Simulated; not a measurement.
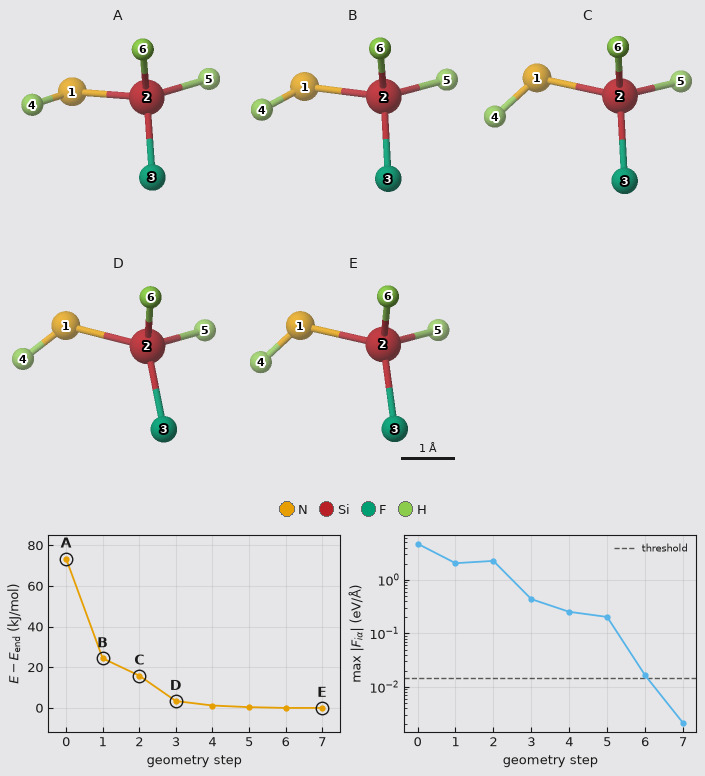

Frames of a relaxation of SiNH3F (multiplicity 2), marked on the history of the run. A ball-and-stick model, seen at a tilt.

The run was meant to prepare an end point of a later path (torsion) calculation, from a guessed geometry; whether the relaxed structure still is that end point isn't judged here.

Level of theory: UKS r2SCAN-D4/6-31G.

The input:
```yaml
crystal:
  periodic: [false, false, false]
  atoms:
    - { symbol: "N", position_ang: [-1.287, 0.0948, -0.3338] }
    - { symbol: Si, position_ang: [0.3251, 0.155, 0.1967] }
    - { symbol: F, position_ang: [1.20105, 0.41504, -1.10112] }
    - { symbol: H, position_ang: [-1.358, -0.6626, -0.9654] }
    - { symbol: H, position_ang: [0.48132, 1.30594, 1.1449] }
    - { symbol: H, position_ang: [0.72124, -1.1284, 0.85829] }
magnetization:
  spin_polarized: true
  initial_magnetization: 1
basis:
  gaussian: { orbitals: "6-31G" }
hamiltonian:
  xc: r2scan
  dispersion: d4
relax:
  f_tol: 0.015
  max_steps: 40
output:
  orbitals: {}
```

Launched with:
```bash
dft run input.yaml --threads 1 --pin off --max-ram 2048MiB --backend cpu --events-out ev --progress --plain --runs-dir out
```

Q: Describe the path.

A: H4 moves most after the best rigid fit: 0.51 Å. Largest moves by element: H 0.51 Å, N 0.38 Å, F 0.23 Å, Si 0.09 Å. Near-neighbour distances that change, for instance: Si2–F3 1.587 → 1.705 Å, N1–Si2 1.698 → 1.790 Å, N1–H4 0.989 → 1.029 Å. Among the angles between lasting bonds that change: Si2–N1–H4 107.1° → 123.8°, N1–Si2–F3 105.9° → 116.1°, N1–Si2–H6 111.0° → 105.9°. Among other motions, groups turn about N1–Si2 by about 60°. After 7 geometry steps the energy has fallen by 73.5 kJ/mol. Largest force component: 4.7 eV/Å at the start, 0.0021 eV/Å at the end. Cost: 24 s on 1 thread of Arm Neoverse V2, on a shared host, peak memory 0.16 GiB. From step 0 to 1: H4 moves most (0.15 Å), energy −49.1 kJ/mol. From step 1 to 2: H4 moves most (0.19 Å), energy −8.50 kJ/mol. From step 2 to 3: F3 moves most (0.20 Å), energy −12.5 kJ/mol. From step 3 to 7: H4 moves most (0.12 Å), energy −3.40 kJ/mol.
